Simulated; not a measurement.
C3H13N3OZr (SMILES C[NH][Zr]([OH])([NH]C)[NH]C)

The calculation's input:

```
crystal:
  periodic: [false, false, false]
  atoms:
    - {symbol: C, position_ang: [-2.132869, -2.028675, -1.051984]}
    - {symbol: N, position_ang: [-1.773975, -0.747856, -0.482912]}
    - {symbol: Zr, position_ang: [0.118931, -0.049464, -0.151037]}
    - {symbol: O, position_ang: [1.339514, -0.501884, -1.596435]}
    - {symbol: N, position_ang: [-0.043493, 1.971318, 0.117762]}
    - {symbol: C, position_ang: [-0.080652, 2.982744, -0.916097]}
    - {symbol: N, position_ang: [0.706472, -0.825855, 1.647474]}
    - {symbol: C, position_ang: [2.057207, -0.880767, 2.162684]}
    - {symbol: H, position_ang: [-2.787827, -2.612740, -0.392183]}
    - {symbol: H, position_ang: [-1.234547, -2.632936, -1.217058]}
    - {symbol: H, position_ang: [-2.635351, -1.938133, -2.023983]}
    - {symbol: H, position_ang: [-2.587556, -0.162724, -0.346726]}
    - {symbol: H, position_ang: [1.953308, -0.756089, -2.276812]}
    - {symbol: H, position_ang: [-0.009488, 2.386031, 1.039613]}
    - {symbol: H, position_ang: [-0.085183, 2.511373, -1.904449]}
    - {symbol: H, position_ang: [0.789327, 3.651956, -0.889602]}
    - {symbol: H, position_ang: [-0.982092, 3.607044, -0.860813]}
    - {symbol: H, position_ang: [0.059306, -1.312840, 2.253129]}
    - {symbol: H, position_ang: [2.156231, -0.382676, 3.136086]}
    - {symbol: H, position_ang: [2.743012, -0.370370, 1.478143]}
    - {symbol: H, position_ang: [2.429725, -1.907458, 2.275180]}
basis:
  gaussian: {orbitals: def2-TZVPP}
hamiltonian: {xc: pbe0, dispersion: d4}
output: {orbitals: {seedname: orbitals}}
```

Command:

```sh
dft run in.yaml --threads 4 --pin off --events-out ev --progress --plain --max-ram 66560MiB --backend cuda --devices 0, --max-vram 37GiB
```

Geometry: PBE0-D4/def2-TZVP; core potentials replace the inner electrons of Zr.

All numbers below come from RKS PBE0-D4/def2-TZVPP.

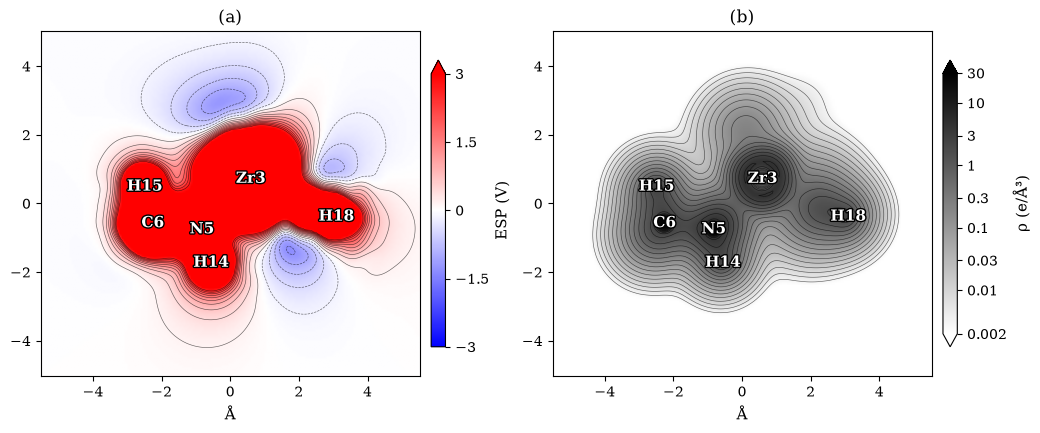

Figure 1. (a) molecular electrostatic potential; (b) electron density on the plane of atoms Zr3, N5 and C6.

> What does the map show?

The plane passes through Zr, N, C and H nuclei.
C–N (1.45 Å): ρ at the midpoint is about 1.9 e/Å³.
Zr–N (2.05 Å): ρ at the midpoint is about 0.83 e/Å³.
N–H (1.01 Å): ρ at the midpoint is about 2.9 e/Å³.
C–H (1.10 Å): ρ at the midpoint is about 2 e/Å³.
In this plane, outside the dense part of the molecule, the potential is most negative (−1.3 V) near N5 and N7, which lies off the plane.

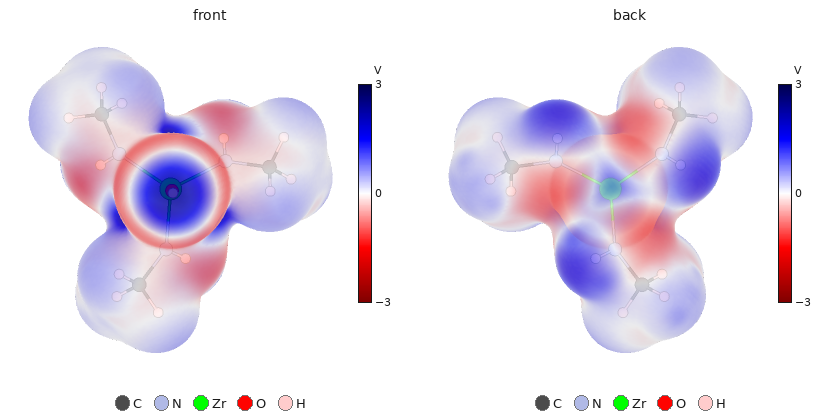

Figure 2. The electrostatic potential painted on the density surface at 0.002 e/bohr³, seen from the front and from behind; red is negative and blue positive.

> Describe the electrostatic potential map.

The most negative region (about −0.9 V) lies over N2, O4, N5 and N7, the most positive (about +2.1 V) over H13.

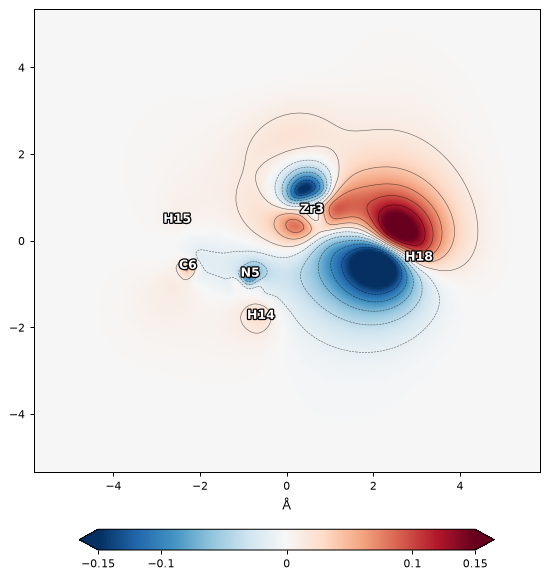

Figure 3. The HOMO on the plane of atoms Zr3, N5 and C6 (values in Å⁻³ᐟ²; the overall sign is arbitrary).

> Where does this orbital lie, and at what energy?

It lies mainly on N2 (about 20 %), N5 (about 20 %), N7 (about 20 %) and Zr3 (about 10 %). Its energy is −6.14 eV.

The PBE0-D4/def2-TZVPP single point behind this (21 atoms in its input) took 3.9 s of wall time on one NVIDIA H100 GPU, with 4 threads of AMD EPYC 7R13. The host and GPU were shared, and the program was a development build.
